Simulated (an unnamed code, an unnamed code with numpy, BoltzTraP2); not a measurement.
## NaCuI2 (invented, CuAu-ordered zincblende type): electron mobility, acoustic against temperature, fitted and tested on a withheld row

System: NaCuI2 (invented, CuAu-ordered zincblende type), 1 Na, 1 Cu and 2 I in the cell, space group P-4m2. Cell as run: a = 4.386, b = 4.386, c = 6.961 Å, angles 90.0, 90.0, 90.0°, 4 atoms. From the study “What limits the mobility in NaCuI2 (invented, CuAu-ordered zincblende type)”.

Method: DFT PBEsol, scalar-relativistic, plane waves, PAW (unnamed code). Settings shared by all rows: cutoff 420 eV. The relaxation-time mobilities include in-scattering, computed again from the inputs after a first pass without it. The continuum model cannot tell whether a carrier traps itself on a few atoms, as holes do in many halides and oxides. Two models stand side by side: the polaron model dresses the carrier and counts polar modes alone, while the relaxation-time model keeps the bare mass and adds acoustic and impurity scattering, so their mobilities need not agree. Hellwarth's formula also reads low where kT is well under the phonon energy, by about 3kT/2ħω. These are closed-form models on parabolic, isotropic bands, good for trends.

Models at n = N_ionised = 1e16 cm^-3; no intervalley or optical deformation scattering.

The table, with one value held back:

| temperature (K) | electron mobility, acoustic (cm²/Vs) |
| --- | --- |
| 100 | 23400 |
| 150 | 12800 |
| 200 | 8290 |
| 300 | 4510 |
| 400 | ? |
| 500 | 2100 |
| 700 | 1270 |

What electron mobility, acoustic should the row at temperature = 400 K hold? Fit a suitable law to the other rows.

**Law.** Phonon-limited mobilities often follow a power of the temperature over a limited range, a straight line of ln μ against ln T. Only rows from 200 K up are used. In symbols, ln μ = c0 + c1 ln T, with electron mobility, acoustic in cm²/Vs.

**Fit.** Least squares on 4 rows: the means are 5.94195 for ln T and 8.05835 for ln μ; the sums about the means are Sxx = 0.916402 and Sxy = -1.37218. So c1 = Sxy/Sxx = -1.4974 and c0 = 8.05835 − c1 × 5.94195 = 16.956.

| temperature (K) | ln T | ln μ | computed | fit | computed − fit |
| --- | --- | --- | --- | --- | --- |
| 200 | 5.2983 | 9.0228 | 8290 | 8286.0 | 4.0 |
| 300 | 5.7038 | 8.4141 | 4510 | 4514.9 | -4.9 |
| 500 | 6.2146 | 7.6497 | 2100 | 2101.2 | -1.2 |
| 700 | 6.5511 | 7.1468 | 1270 | 1269.5 | 0.5 |

The exponent is c1 = -1.5, so μ goes as T^-1.5 over this range. This recovers the T^(−3/2) law that the deformation-potential formula has built in.

**Prediction.** At temperature = 400 K, ln T = 5.9915, the fit gives ln μ = 7.9843, so the law predicts 2934.6 cm²/Vs. The computed value is 2930 cm²/Vs, 4.6 below the prediction (0.2 % of it). The row lies between fitted rows, so this is an interpolation.

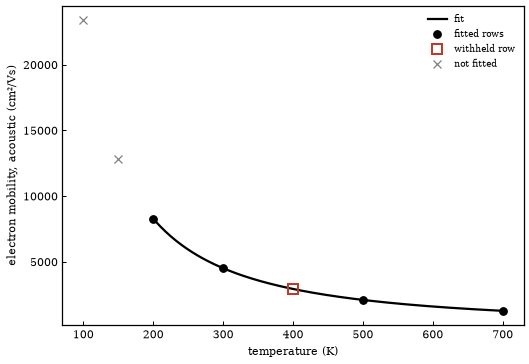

The rows, the fitted law and the withheld row.

Measured cost of this study's runs, whether or not they are used above (PBEsol, NaCuI2, 4 atoms), all on 2 threads of Arm Neoverse V2, shared host:

| program | run | k-mesh | cutoff | dense mesh | runs | wall time |
| --- | --- | --- | --- | --- | --- | --- |
| unnamed code | SCF | 4×4×4 | 420 eV | – | 1 | 3.8 s |
| unnamed code | cell relaxation | 4×4×4 | 420 eV | – | 1 | 33 s |
| unnamed code | cell relaxation | 6×6×4 | 420 eV | – | 2 | 20 to 35 s each |
| unnamed code | SCF | 6×6×4 | 420 eV | – | 1 | 5.6 s |
| unnamed code | SCF, dense-mesh levels and bands, from a saved state | 6×6×4 | 420 eV | 14×14×8 | 1 | 46 s |
| unnamed code | SCF and states at listed k-points, from a saved state | 6×6×4 | 420 eV | – | 1 | 37 s |
| BoltzTraP2 | BoltzTraP2 interpolation and integration | – | – | 14×14×8 | 1 | 4.2 s |
| unnamed code | relaxation of atoms and states at listed k-points | 6×6×4 | 420 eV | – | 6 | 20 to 49 s each |
| unnamed code | DFPT phonons | 6×6×4 | 420 eV | – | 1 | 3.6 min |

[Hosts, paths, dates, database ids (printed as entryN), source tags and the programs' standing remarks are cut or masked in the printed files.]
